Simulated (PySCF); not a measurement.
EPR calculation, with input and output: CH9NOSi3

System: CH9NOSi3, multiplicity 3.
Method: UKS B3LYP, IGLO-III on C N O Si, pcH-1 on H, non-relativistic, mean-field spin-orbit, GIAO (PySCF 2.14.0).

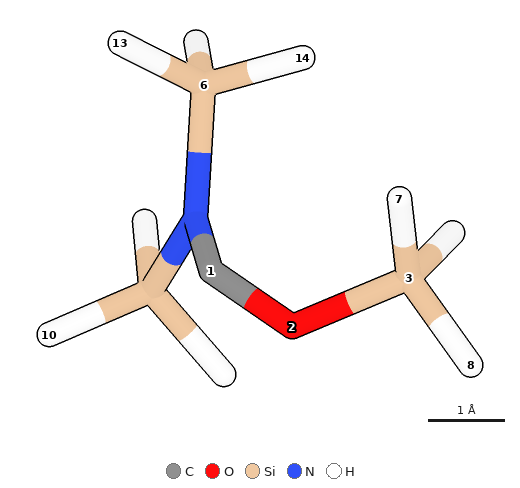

The structure as given in the input (stick view, seen at a tilt; atoms are numbered from 1 in the order of the input).

The input
```
{"job": {"kind": "epr"}, "charge": 0, "multiplicity": 3}
C      1.219524    -0.117904    -0.221830
O      1.058017    -0.453421    -1.505541
Si     0.129065     0.435762    -2.614058
N      0.258027    -0.189119     0.768258
Si    -0.005597    -1.787424     1.492310
Si    -0.368933     1.364525     1.334673
H      0.560721     1.862733    -2.593882
H      0.379164    -0.191861    -3.937105
H     -1.315758     0.339309    -2.255604
H      1.228224    -2.266371     2.181376
H     -0.373795    -2.757281     0.420889
H     -1.120755    -1.660377     2.476106
H      0.688389     2.158061     2.027256
H     -0.858338     2.143811     0.158111
H     -1.488807     1.094288     2.283778
```

The first line tells a small driver script what to run in PySCF; the rest is the geometry in Å.

Run on 1 CPU thread, shared host.

Launch command:
```bash
OMP_NUM_THREADS=1 python <driver script> task.json out
```

The program's output
```
UKS, coarse grid
  cycle   1  E = -1041.97333926  |g| = 5.15e-01
  cycle   2  E = -1041.77274292  |g| = 8.94e-01
  cycle   3  E = -1042.05743494  |g| = 1.22e-01
  cycle   4  E = -1042.06170664  |g| = 6.27e-02
  cycle   5  E = -1042.06314872  |g| = 1.98e-02
  cycle   6  E = -1042.06334618  |g| = 4.47e-03
  cycle   7  E = -1042.06336275  |g| = 1.61e-03
  cycle   8  E = -1042.06336461  |g| = 9.46e-04
UKS, final grid
  cycle   1  E = -1042.06337352  |g| = 1.29e-03
  cycle   2  E = -1042.06337254  |g| = 1.91e-03
  cycle   3  E = -1042.06337443  |g| = 1.08e-04
  cycle   4  E = -1042.06337444  |g| = 5.62e-05
  cycle   5  E = -1042.06337444  |g| = 2.10e-05
E = -1042.06337444 Eh   <S^2> = 2.0059 (exact 2.0000)
g shifts (ppm)      1          2          3
  rmc          -197       -197       -197
  gc             26        -33          6
  oz_so        -350        533        879
  total        -521        303        688
hyperfine (MHz)  atom isotope    a_iso     a_fc   dipolar eigenvalues
    0   13C     384.35     384.49    -65.82      5.98     59.83
    1   17O     -75.00     -75.05    -19.12      1.06     18.06
    2  29Si     -47.53     -47.60     -7.11      3.19      3.92
    3   14N      15.78      15.79     -4.85     -2.70      7.54
    4  29Si     -45.37     -45.43     -6.93      3.16      3.77
    5  29Si     -44.98     -45.02     -5.12      2.32      2.80
    6    1H      -0.63      -0.63     -2.46     -1.95      4.42
    7    1H       0.93       0.93     -1.66     -1.50      3.15
    8    1H       5.15       5.14     -2.00     -1.45      3.46
    9    1H      -0.33      -0.33     -2.46     -1.76      4.22
   10    1H       4.01       4.00     -2.26     -1.58      3.84
   11    1H      10.76      10.76     -1.68     -1.21      2.88
   12    1H       0.35       0.35     -2.38     -1.80      4.18
   13    1H       2.71       2.71     -2.63     -1.68      4.31
   14    1H      12.27      12.27     -1.63     -1.28      2.90
zero-field splitting (cm-1)  D = 0.7638  E = 0.0995  (spin-spin 0.4760, spin-orbit 0.2889)
```

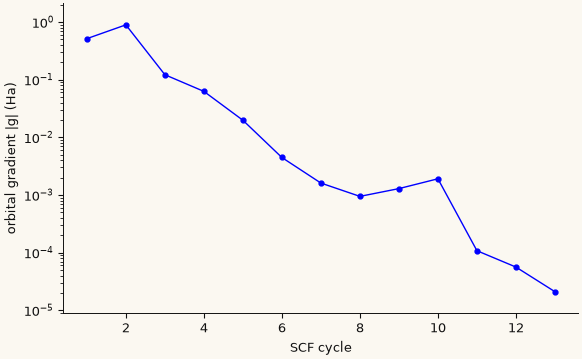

Convergence of the self-consistent field: orbital gradient |g| against the SCF cycle. All cycles printed in the log are drawn one after another.

Summary

- outcome: converged
- total energy: −1042.063374 hartree
- ⟨S²⟩: 2.006
- isotropic g: 2.0025
- wall time: 2.3 min
- peak memory: 1.2 GiB

Hardware: one thread of Arm Neoverse V2. The machine was shared with other jobs.
